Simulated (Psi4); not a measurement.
# A workflow on TaCl3O (SMILES [O]=[Ta]([Cl])([Cl])[Cl]), part 2 of 3

Psi4 1.11.

### 3 A geometry optimisation at PBE0-D4/def2-TZVP (density fitting, core potential) (run 2)

Input file cl3ota.dat:

```
memory 4400 MB

molecule {
  O     -0.867439     0.089457     1.607524
  Ta    -0.035184    -0.022552     0.102977
  Cl     1.632818    -1.586518     0.380936
  Cl    -1.589801    -0.679717    -1.464892
  Cl     0.812332     2.071695    -0.348156
  symmetry c1
}

set {
  basis                   def2-TZVP
  scf_type                df
  geom_maxiter            50
  max_force_g_convergence 0.0002
}

energy_value = opt("pbe0-d4")
```

On the command line:

```bash
psi4 -n 2 cl3ota.dat cl3ota.out
```

cl3ota.out:

```text
Psi4 1.11 release

gradient() will perform analytic gradient computation.

   => Loading Basis Set <=

    Name: DEF2-TZVP
    Role: ORBITAL
    Keyword: BASIS

    !!!  WARNING: ECP capability is in beta. Please check occupations closely.  !!!

   => PBE0-D4(BJ,EEQ)ATM: Empirical Dispersion <=

        a1 =       0.400856
        a2 =       5.029288
       alp =      16.000000
        s6 =       1.000000
        s8 =       1.200655
        s9 =       1.000000
        ga =       3.000000
        gc =       2.000000
        wf =       6.000000

         ---------------------------------------------------------
                                   SCF
                              RKS Reference
                        2 Threads,   4196 MiB Core
         ---------------------------------------------------------

  ==> Geometry <==

    Molecular point group: c1
    Full point group: C1

    Geometry (in Angstrom), charge = 0, multiplicity = 1:

       Center              X                  Y                   Z               Mass
    ------------   -----------------  -----------------  -----------------  -----------------
         O           -0.899473133421     0.120773015804     1.626518973517    15.994914619570
         TA          -0.067218133421     0.008764015804     0.121971973517   180.947995800000
         CL           1.600783866579    -1.555201984196     0.399930973517    34.968852682000
         CL          -1.621835133421    -0.648400984196    -1.445897026483    34.968852682000
         CL           0.780297866579     2.103011015804    -0.329161026483    34.968852682000

  Running in c1 symmetry.

  Rotational constants: A =      0.04918  B =      0.04909  C =      0.03303 [cm^-1]
  Rotational constants: A =   1474.32473  B =   1471.60503  C =    990.11627 [MHz]
  Nuclear repulsion =  370.754193365203093

  Charge       = 0
  Multiplicity = 1
  Electrons    = 72
  Nalpha       = 36
  Nbeta        = 36

  ==> Algorithm <==

  SCF Algorithm Type is DF.
  DIIS enabled.
  MOM disabled.
  Fractional occupation disabled.
  Guess Type is SAD.
  Energy threshold   = 1.00e-08
  Density threshold  = 1.00e-08
  Integral threshold = 1.00e-12

  ==> Primary Basis <==

  Basis Set: DEF2-TZVP
    Blend: DEF2-TZVP
    Number of shells: 64
    Number of basis functions: 182
    Number of Cartesian functions: 208
    Spherical Harmonics?: true
    Max angular momentum: 3

  Core potential: DEF2-TZVP
    Number of shells: 4
    Number of ECP primitives: 10
    Number of ECP core electrons: 60
    Max angular momentum: 3

  ==> DFT Potential <==

   => LibXC <=

    Version 7.1.2

   => Composite Functional: PBE0-D4BJEEQATM <=

    PBE0-d4bjeeqatm Hyb-GGA Exchange-Correlation Functional

    Deriv               =              1
    GGA                 =           TRUE
    Meta                =          FALSE

    Exchange Hybrid     =           TRUE
    MP2 Hybrid          =          FALSE

   => Exchange Functionals <=

    0.7500   Perdew, Burke & Ernzerhof

   => Exact (HF) Exchange <=

    0.2500               HF

   => Correlation Functionals <=

    1.0000   Perdew, Burke & Ernzerhof

   => LibXC Density Thresholds  <==

    XC_HYB_GGA_XC_PBEH:  1.00E-15

   => Molecular Quadrature <=

    Radial Scheme          =       TREUTLER
    Pruning Scheme         =           NONE
    Nuclear Scheme         =       TREUTLER

    Blocking Scheme        =         OCTREE
    BS radius alpha        =              1
    Pruning alpha          =              1
    Radial Points          =             75
    Spherical Points       =            302
    Total Points           =         107849
    Total Blocks           =            919
    Max Points             =            256
    Max Functions          =            162
    Weights Tolerance      =       1.00E-15

   => Loading Basis Set <=

    Name: (DEF2-TZVP AUX)
    Role: JKFIT
    Keyword: DF_BASIS_SCF

  ==> Integral Setup <==

  DFHelper Memory: AOs need 0.169 GiB; user supplied 2.715 GiB.
  SCF_SUBTYPE=INCORE selected. In-core MEM_DF algorithm will be used.
  Using in-core AOs.

  ==> MemDFJK: Density-Fitted J/K Matrices <==

    J tasked:                   Yes
    K tasked:                   Yes
    wK tasked:                   No
    Memory [MiB]:              2780
    Algorithm:                 Core
    Schwarz Cutoff:           1E-12
    Mask sparsity (%):       8.4833
    Fitting Condition:        1E-10

   => Auxiliary Basis Set <=

  Basis Set: (DEF2-TZVP AUX)
    Blend: DEF2-UNIVERSAL-JKFIT
    Number of shells: 184
    Number of basis functions: 688
    Number of Cartesian functions: 899
    Spherical Harmonics?: true
    Max angular momentum: 6

  Cached 100.0% of DFT collocation blocks in 0.358 [GiB].

  Minimum eigenvalue in the overlap matrix is 3.7974796045E-03.
  Reciprocal condition number of the overlap matrix is 8.2562819374E-04.
    Using symmetric orthogonalization.

  ==> Pre-Iterations <==

  SCF Guess: Superposition of Atomic Densities via on-the-fly atomic UHF (no occupation information).

   -------------------------
    Irrep   Nso     Nmo
   -------------------------
     A        182     182
   -------------------------
    Total     182     182
   -------------------------

  ==> Iterations <==

                           Total Energy        Delta E     RMS |[F,P]|

[... 2 lines left out ...]
   @DF-RKS iter   2: -1506.55451596628677    5.69549e+00   1.83314e-02 ADIIS/DIIS
[... 5 lines left out ...]
   @DF-RKS iter   8: -1512.66514895377213   -5.40117e-05   1.93027e-05 DIIS
[... 5 lines left out ...]
  Energy and wave function converged.
[... 38 lines left out ...]
    DFT Exchange-Correlation Energy =     -75.3255994713482977
[... 19 lines left out ...]
 Dipole Z            :         15.9999282          -16.5906103           -0.5906822
[... 217 lines left out ...]
    Weights Tolerance      =       1.00E-15
[... 63 lines left out ...]
   @DF-RKS iter   3: -1512.66581150204320   -1.09811e-03   6.16522e-05 DIIS
[... 5 lines left out ...]
   @DF-RKS iter   9: -1512.66585937934951   -6.11635e-11   1.34031e-08 DIIS
[... 19 lines left out ...]
    One-Electron Energy =               -2855.9024513428166756
[... 19 lines left out ...]
 Dipole X            :         -9.0218790            9.3209897            0.2991107
[... 99 lines left out ...]
	   Step    Total Energy     Delta E     Max Force     RMS Force      Max Disp      RMS Disp
[... 112 lines left out ...]
   @DF-RKS iter   2: -1512.66580135303411    4.28287e-04   2.00842e-04 ADIIS/DIIS
[... 5 lines left out ...]
   @DF-RKS iter   8: -1512.66636367077331   -1.38471e-10   2.64013e-08 DIIS
[... 19 lines left out ...]
    One-Electron Energy =               -2852.0564825210217350
[... 19 lines left out ...]
 Dipole X            :         -9.0615621            9.3772916            0.3157295
[... 99 lines left out ...]
	   Step    Total Energy     Delta E     Max Force     RMS Force      Max Disp      RMS Disp
[... 106 lines left out ...]
   @DF-RKS iter   2: -1512.66635366285095    2.05746e-05   4.40070e-05 DIIS
[... 5 lines left out ...]
   @DF-RKS iter   8: -1512.66637908629878   -2.70575e-11   8.70537e-09 DIIS
[... 19 lines left out ...]
    Two-Electron Energy =                1040.0921387297360070
[... 19 lines left out ...]
 Dipole Y            :          1.2364443           -1.2786961           -0.0422518
[... 100 lines left out ...]
	  Convergence Criteria              o    2.00e-04 *             o             o             o
[... 94 lines left out ...]
   @DF-RKS iter   3: -1512.66638740698022   -1.10016e-05   3.95132e-06 DIIS
[... 5 lines left out ...]
  Energy and wave function converged.
[... 19 lines left out ...]
    DFT Exchange-Correlation Energy =     -75.3546922702915936
[... 19 lines left out ...]
 Dipole Z            :         16.9788083          -17.5350728           -0.5562646
[... 169 lines left out ...]
    Weights Tolerance      =       1.00E-15
[... 36 lines left out ...]
   @DF-RKS iter   4: -1512.66638418137813   -1.21389e-06   2.62503e-06 DIIS
[... 11 lines left out ...]
    Final Occupation by Irrep:
[... 13 lines left out ...]
    Empirical Dispersion Energy =          -0.0064274487964055
[... 61 lines left out ...]
    Weights Tolerance      =       1.00E-15
[... 157 lines left out ...]
                           Total Energy        Delta E     RMS |[F,P]|
[... 6 lines left out ...]
   @DF-RKS iter   5: -1512.66638931761872   -3.95878e-08   5.09785e-07 DIIS
[... 16 lines left out ...]
  @DF-RKS Final Energy: -1512.66638932254705
[... 8 lines left out ...]
    VV10 Nonlocal Energy =                  0.0000000000000000
[... 108 lines left out ...]
	                                 ==> Convergence Check <==
[... 111 lines left out ...]
   @DF-RKS iter   0: -1512.66642836218512   -1.51267e+03   4.23056e-05
[... 5 lines left out ...]
   @DF-RKS iter   6: -1512.66638915005092   -1.42109e-10   3.82510e-08 DIIS
[... 19 lines left out ...]
    One-Electron Energy =               -2852.2318131621514112
[... 19 lines left out ...]
 Dipole X            :         -9.4691626            9.7761189            0.3069563
[... 99 lines left out ...]
	   Step    Total Energy     Delta E     Max Force     RMS Force      Max Disp      RMS Disp
[... 95 lines left out ...]
   @DF-RKS iter   2: -1512.66638916121838    4.98676e-07   7.19961e-06 DIIS
[... 5 lines left out ...]
   @DF-RKS iter   8: -1512.66638984222527   -4.54747e-12   2.51170e-09 DIIS
[... 19 lines left out ...]
    Two-Electron Energy =                1040.1624890884224897
[... 19 lines left out ...]
 Dipole Y            :          1.2847859           -1.3263740           -0.0415881
[... 100 lines left out ...]
	  Convergence Criteria              o    2.00e-04 *             o             o             o
[... 105 lines left out ...]
   @DF-RKS iter   3: -1512.66638945850536   -1.30177e-06   1.68307e-06 DIIS
[... 5 lines left out ...]
  Energy and wave function converged.
[... 19 lines left out ...]
      37A     -0.102722    38A     -0.102684    39A     -0.035216
      40A     -0.035069    41A     -0.027826    42A     -0.009329
      43A      0.099473    44A      0.099629    45A      0.109459
[... 45 lines of this table left out ...]
     181A     78.766599   182A    677.866373

    Final Occupation by Irrep:
              A
    DOCC [    36 ]
    NA   [    36 ]
    NB   [    36 ]

  @DF-RKS Final Energy: -1512.66638950040783

   => Energetics <=

    Nuclear Repulsion Energy =            374.7714168664869590
    One-Electron Energy =               -2852.2579976024530879
    Two-Electron Energy =                1040.1812047029216046
    DFT Exchange-Correlation Energy =     -75.3545889409629694
    Empirical Dispersion Energy =          -0.0064245264004621
    VV10 Nonlocal Energy =                  0.0000000000000000
    Total Energy =                      -1512.6663895004078313

Computation Completed

Properties will be evaluated at   0.000000,   0.000000,   0.000000 [a0]

Properties computed using the SCF density matrix

 Multipole Moments:

 ------------------------------------------------------------------------------------
     Multipole            Electronic (a.u.)      Nuclear  (a.u.)        Total (a.u.)
 ------------------------------------------------------------------------------------

 L = 1.  Multiply by 2.5417464519 to convert [e a0] to [Debye]
 Dipole X            :         -9.4875698            9.7941422            0.3065724
 Dipole Y            :          1.3200209           -1.3619625           -0.0419416
 Dipole Z            :         17.2623195          -17.8153804           -0.5530609
 Magnitude           :                                                    0.6337366

 ------------------------------------------------------------------------------------

	total time  =          2 seconds =       0.03 minutes

         ------------------------------------------------------------
                                   SCF GRAD
         ------------------------------------------------------------

  ==> Geometry <==

    Molecular point group: c1
    Full point group: C1

    Geometry (in Angstrom), charge = 0, multiplicity = 1:

       Center              X                  Y                   Z               Mass
    ------------   -----------------  -----------------  -----------------  -----------------
         O           -0.891106436105     0.123081135384     1.616252878590    15.994914619570
         TA          -0.071798667435     0.009981746156     0.130586655607   180.947995800000
         CL           1.586532481512    -1.537562860355     0.372922377064    34.968852682000
         CL          -1.585847223939    -0.643960511773    -1.446082884332    34.968852682000
         CL           0.778436567890     2.073574471215    -0.341847896267    34.968852682000

  Nuclear repulsion =  374.771416866486959

   => Molecular Quadrature <=

    Radial Scheme          =       TREUTLER
    Pruning Scheme         =           NONE
    Nuclear Scheme         =       TREUTLER

    Blocking Scheme        =         OCTREE
    BS radius alpha        =              1
    Pruning alpha          =              1
    Radial Points          =             75
    Spherical Points       =            302
    Total Points           =         107871
    Total Blocks           =            912
    Max Points             =            256
    Max Functions          =            162
    Weights Tolerance      =       1.00E-15

  -Total Gradient:
     Atom            X                  Y                   Z
    ------   -----------------  -----------------  -----------------
       1        0.000029683597     0.000121644267     0.000040140115
       2        0.000099410677    -0.000084089821     0.000125568429
       3       -0.000152729702    -0.000016448747    -0.000197176813
       4       -0.000252154616    -0.000131201464    -0.000055182501
       5       -0.000125902494    -0.000120902375     0.000069055945

	total time  =          3 seconds =       0.05 minutes

    			-----------------------------------------

    			 OPTKING 3.0: for geometry optimizations

    			        with contributions from

    			-----------------------------------------

	                            ===> Fragment 1 <==

	 Z (Atomic Numbers)          Masses                          Geom
	       8.000000            15.994915         -1.68394711  0.23258964  3.05427529
	      73.000000            180.947996        -0.13567982  0.01886277  0.24677301
	      17.000000            34.968853          2.99811188 -2.90557271  0.70472116
	      17.000000            34.968853         -2.99681693 -1.21690900 -2.73270061
	      17.000000            34.968853          1.47103192  3.91848785 -0.64599890

	 - Coordinate -           - BOHR/RAD -       - ANG/DEG -
	 R(1,2)           =         3.213235           1.700371
	 R(2,3)           =         4.310764           2.281158
	 R(2,4)           =         4.311670           2.281638
[... 18 lines of this table left out ...]
	 O(5,2,3,4)       =         0.870665          49.885419

	        --- Internal Coordinate Step in ANG or DEG, aJ/ANG or AJ/DEG ---
	-------------------------------------------------------------------------------
	           Coordinate      Previous         Force          Change          New
	           ----------      --------        ------          ------        ------
	               R(1,2)       1.70037        0.00003       -0.00004       1.70033
	               R(2,3)       2.28116        0.00079        0.00014       2.28130
	               R(2,4)       2.28164       -0.00147       -0.00031       2.28133
[... 18 lines of this table left out ...]
	           O(5,2,3,4)      49.88542        0.00000       -0.03829      49.84713
	-------------------------------------------------------------------------------

	                                 ==> Convergence Check <==

	Measures of convergence in internal coordinates in au.

	Criteria marked as inactive (o), active & met (*), and active & unmet ( ).

	----------------------------------------------------------------------------------------------
	   Step    Total Energy     Delta E     Max Force     RMS Force      Max Disp      RMS Disp
	----------------------------------------------------------------------------------------------
	  Convergence Criteria              o    2.00e-04 *             o             o             o
	----------------------------------------------------------------------------------------------
	    10   -1512.66638950    3.42e-07 o    1.87e-04 *    9.45e-05 o    9.30e-04 o    4.74e-04 o  ~
	----------------------------------------------------------------------------------------------

Next Geometry in Ang
	Fragment 1 (Ang)

	    O  -0.8909978929   0.1224624655   1.6158544259
	   Ta  -0.0716522146   0.0099765893   0.1302051925
	   Cl   1.5866369580  -1.5376522056   0.3735790536
	   Cl  -1.5861703990  -0.6435468339  -1.4457415720
	   Cl   0.7784002705   2.0738739653  -0.3420659693

    Final optimized geometry and variables:
    Molecular point group: c1
    Full point group: C1

    Geometry (in Angstrom), charge = 0, multiplicity = 1:

    O           -0.891106436105     0.123081135384     1.616252878590
    TA          -0.071798667435     0.009981746156     0.130586655607
    CL           1.586532481512    -1.537562860355     0.372922377064
    CL          -1.585847223939    -0.643960511773    -1.446082884332
    CL           0.778436567890     2.073574471215    -0.341847896267

    Psi4 run time: 0:00:57.93

[set-up sections that repeat, and orbital energies of the middle runs, are left out above]
```

The script printed:

```text
Optimizer: Optimization complete!
```

Wall time 59 s (2 threads of Intel Xeon 6975P-C (Granite Rapids), shared host); peak memory 0.94 GiB.

Step by step:

| step | energy from the first frame kept (eV) | largest force (eV/Å) |
| --- | --- | --- |
| 0 | 0.0000 | 1.3212 |
| 1 | -0.0192 | 1.1353 |
| 2 | -0.0329 | 0.2213 |
| 3 | -0.0333 | 0.0601 |
| 4 | -0.0336 | 0.0233 |
| 5 | -0.0335 | 0.0538 |
| 6 | -0.0336 | 0.0161 |
| 7 | -0.0336 | 0.0209 |
| 8 | -0.0336 | 0.0158 |
| 9 | -0.0336 | 0.0149 |

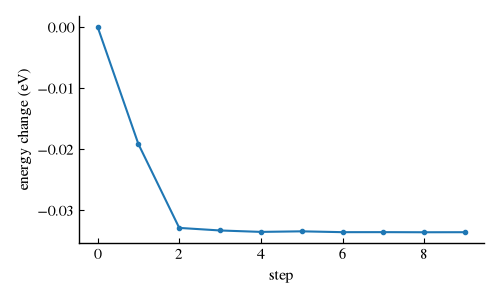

Energy along the run.

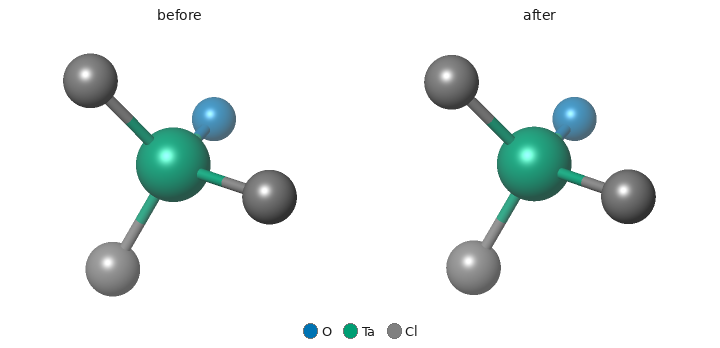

Before and after, at one scale.

After the run. Bond lengths: O1–Ta2 1.700 Å, Ta2–Cl3 2.281 Å, Ta2–Cl4 2.282 Å, Ta2–Cl5 2.281 Å. Angles: O1–Ta2–Cl3 107.6°, O1–Ta2–Cl4 107.6°, O1–Ta2–Cl5 107.5°, Cl3–Ta2–Cl4 111.2°, Cl3–Ta2–Cl5 111.4°, Cl4–Ta2–Cl5 111.3°.

Runs 3 to 5 aren't shown in full; the table further down has their settings and results.

### 4 The energy at PBE-D4/def2-TZVPP (density fitting, core potential) (run 6)

Input file input.inp:

```
memory 4.4 GB

molecule {
  0 1
  O     -0.834183     0.054865     1.611569
  Ta    -0.037612    -0.024743     0.111427
  Cl     1.642285    -1.556404     0.307223
  Cl    -1.578149    -0.664655    -1.445170
  Cl     0.788700     2.053583    -0.339736
  units angstrom
  symmetry c1
}

set basis def2-TZVPP
set reference rks
set scf_type df
set dft_radial_points 99
set dft_spherical_points 590

e, wfn = energy("pbe-d4", return_wfn=True)
```

On the command line:

```bash
psi4 -i input.inp -o input.out -n 2
```

input.out (excerpt; [...] marks lines left out):

```text
[...]
    !!!  WARNING: ECP capability is in beta. Please check occupations closely.  !!!
[...]
  Running in c1 symmetry.
[...]
  Nuclear repulsion =  374.705547405346977
[...]
  Multiplicity = 1
[...]
  Nalpha       = 36
  Nbeta        = 36
[...]
    Number of basis functions: 213
[...]
   @DF-RKS iter   1: -1512.14086139870074   -1.34397e-01   5.55259e-03 ADIIS/DIIS
[...]
   @DF-RKS iter  12: -1512.62135304459889   -2.31832e-08   1.04308e-07 DIIS
[...]
  @DF-RKS Final Energy: -1512.62135304459889
   => Energetics <=
    Nuclear Repulsion Energy =            374.7055474053469766
    One-Electron Energy =               -2852.3853661169232510
    Two-Electron Energy =                1064.6058000573402751
    DFT Exchange-Correlation Energy =     -99.5399844468230413
    Empirical Dispersion Energy =          -0.0073499435398071
    VV10 Nonlocal Energy =                  0.0000000000000000
    Total Energy =                      -1512.6213530445988908
[...]
```

It took 9.9 s on 2 threads of Intel Xeon 6975P-C (Granite Rapids), shared host; peak memory 1.6 GiB.

Runs 7 to 11 aren't shown in full; the table further down has their settings and results.

[end of part 2 of 3]
